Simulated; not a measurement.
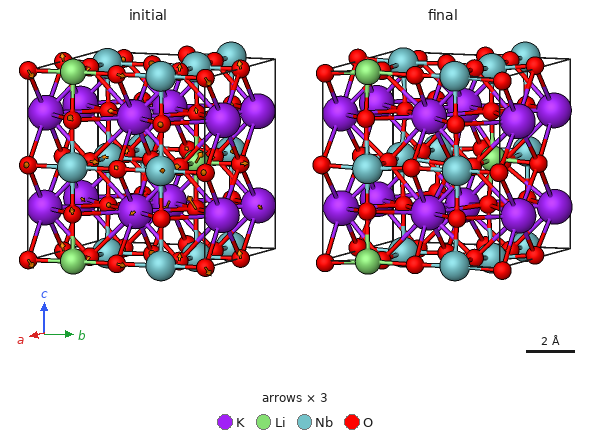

The structure of a defect cell of composition K8Li2Nb6O24 before (left) and after (right) a relaxation, at one scale. The orange arrows give the displacements, 3 times their true length.

A ball-and-stick model of the cell of the calculation (origin shifted), seen slightly off an axis.

Theory: DFT, PBEsol, PAW, plane waves.

Input
```yaml
crystal:
  lattice:
    - [7.972960, 0.000000, 0.000000]
    - [0.000000, 7.972960, 0.000000]
    - [0.000000, 0.000000, 7.972960]
  atoms:
    - { symbol: K, position: [0.004227, 0.999617, 0.002253] }
    - { symbol: K, position: [0.996165, 0.998832, 0.499987] }
    - { symbol: K, position: [0.998833, 0.499890, 0.002371] }
    - { symbol: K, position: [0.998935, 0.496774, 0.499498] }
    - { symbol: K, position: [0.499880, 0.004830, 0.002194] }
    - { symbol: K, position: [0.497663, 0.998757, 0.499122] }
    - { symbol: K, position: [0.502626, 0.494602, 0.001874] }
    - { symbol: K, position: [0.503357, 0.501782, 0.502977] }
    - { symbol: Li, position: [0.249536, 0.248157, 0.245310], spin: 0.143 }
    - { symbol: Li, position: [0.746196, 0.751886, 0.753359], spin: 0.143 }
    - { symbol: Nb, position: [0.250814, 0.250638, 0.748287] }
    - { symbol: Nb, position: [0.246852, 0.753419, 0.249048] }
    - { symbol: Nb, position: [0.250603, 0.748129, 0.747059] }
    - { symbol: Nb, position: [0.751014, 0.247373, 0.251438] }
    - { symbol: Nb, position: [0.753841, 0.250178, 0.750528] }
    - { symbol: Nb, position: [0.751345, 0.749960, 0.249504] }
    - { symbol: O, position: [0.246008, 0.246307, 0.999293], spin: 0.143 }
    - { symbol: O, position: [0.250890, 0.252932, 0.503172], spin: 0.143 }
    - { symbol: O, position: [0.247166, 0.750946, 0.998657] }
    - { symbol: O, position: [0.249221, 0.754059, 0.496842] }
    - { symbol: O, position: [0.753429, 0.252584, 0.999182] }
    - { symbol: O, position: [0.749572, 0.252816, 0.499485] }
    - { symbol: O, position: [0.752347, 0.750778, 0.003000], spin: 0.143 }
    - { symbol: O, position: [0.750335, 0.748334, 0.498856], spin: 0.143 }
    - { symbol: O, position: [0.999331, 0.253108, 0.250456], spin: 0.143 }
    - { symbol: O, position: [0.997575, 0.251903, 0.752877] }
    - { symbol: O, position: [0.997920, 0.755125, 0.244532] }
    - { symbol: O, position: [0.004017, 0.744568, 0.748151], spin: 0.143 }
    - { symbol: O, position: [0.496673, 0.254794, 0.247484], spin: 0.143 }
    - { symbol: O, position: [0.500846, 0.253038, 0.750036] }
    - { symbol: O, position: [0.498934, 0.747852, 0.254890] }
    - { symbol: O, position: [0.495703, 0.747142, 0.752320], spin: 0.143 }
    - { symbol: O, position: [0.253675, 0.998331, 0.249569], spin: 0.143 }
    - { symbol: O, position: [0.243501, 0.999696, 0.750709] }
    - { symbol: O, position: [0.253645, 0.499279, 0.247586], spin: 0.143 }
    - { symbol: O, position: [0.248518, 0.499661, 0.747866] }
    - { symbol: O, position: [0.750863, 0.004590, 0.250338] }
    - { symbol: O, position: [0.752141, 0.000152, 0.750822], spin: 0.143 }
    - { symbol: O, position: [0.747886, 0.499600, 0.250599] }
    - { symbol: O, position: [0.747389, 0.498789, 0.750596], spin: 0.143 }
  symmetry: { detect: false }
kpoints:
  mp_grid: { grid: [1, 1, 1], shift: [0.25, 0.25, 0.25] }
hamiltonian:
  xc: pbesol
magnetization:
  spin_polarized: true
  initial_magnetization: 2
  spin_locking: { lock_magnetization: hard }
scf:
  occupations: { method: fermi_dirac, width: 0.01 }
relax:
  f_tol: 0.03
  max_steps: 80
  escape_saddle: false
  adjacent_minimum: "off"
output:
  forces: true
  eigenvalues: true
  populations: true
```

Command:
```bash
dft run in.yaml --threads 8 --pin off --max-ram 118750MiB --runs-dir r --events-out ev --progress --plain --backend cuda --devices 0, --max-vram 170GiB
```

### Summarise the run.

The energy falls by 1.009 eV per cell of the calculation in 23 geometry steps. The largest force component goes from 1.4 to 0.018 eV/Å. The atom that moves furthest is O33 (0.40 Å roughly along [−2 1 −2]). By element the largest moves are O 0.40 Å, K 0.29 Å, Li 0.27 Å, Nb 0.11 Å. The cell stays as it was. Some distances before and after: K4–O25 2.778 → 3.213 Å, K7–O17 2.847 → 3.202 Å, K8–Li9 3.522 → 3.185 Å, K1–Li10 3.474 → 3.150 Å. Bond angles that change, for instance: O25–Li9–O33 92.1° → 66.8°, K1–O25–Li9 87.6° → 111.5°, O17–Li9–O33 90.6° → 67.2°. The program noted that the starting moments weren't kept.

Limits of the set-up: the periodic images lie only 8.0 Å apart, so the values are limited by the cell's size.

The PBEsol relaxation behind this (40 atoms in its input) needed 34 s on one NVIDIA GB200 GPU, with 8 threads of Arm Neoverse V2. The host was shared, and the program was a development build.
